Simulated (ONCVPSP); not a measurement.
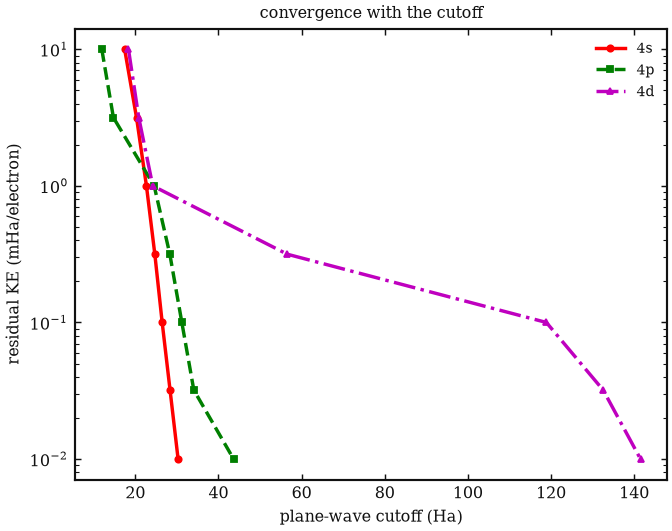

Residual kinetic energy of the pseudo-waves (the first of each channel, and further valence shells) beyond the plane-wave cutoff, as the generator prints it.

ONCVPSP 4.0.1 input (lines: element, Z, core and valence counts, functional; n l f; lmax; l rc ep ncon nbas qcut; lloc lpopt rc5 dvloc0; l nproj debl; icmod fcfact rcfact), BLYP, scalar-relativistic:

```
  Rh 45.00    6    3  -106131      upf
    1    0    2.00
    2    0    2.00
    2    1    6.00
    3    0    2.00
    3    1    6.00
    3    2   10.00
    4    0    2.00
    4    1    6.00
    4    2    8.00
    2
    0    1.56    0.00    4    8    7.90
    1    1.44    0.00    4    8    8.50
    2    1.50    0.00    4    9    6.70
    4    3    1.08    0.00
    0    1    2.60
    1    2    3.80
    2    2    2.80
    0    0.00    0.00
```

> Which cutoffs does the potential need for its occupied states?

25 Ha for 1 mHa and 119 Ha for 0.1 mHa per electron. The first is set by 4p.

> At which cutoff does each wave reach 1 mHa per electron?

4p: 25 Ha; 4d: 24 Ha; 4s: 23 Ha.

The ONCVPSP run behind this took 3.5 s of wall time on one thread (processor not recorded).
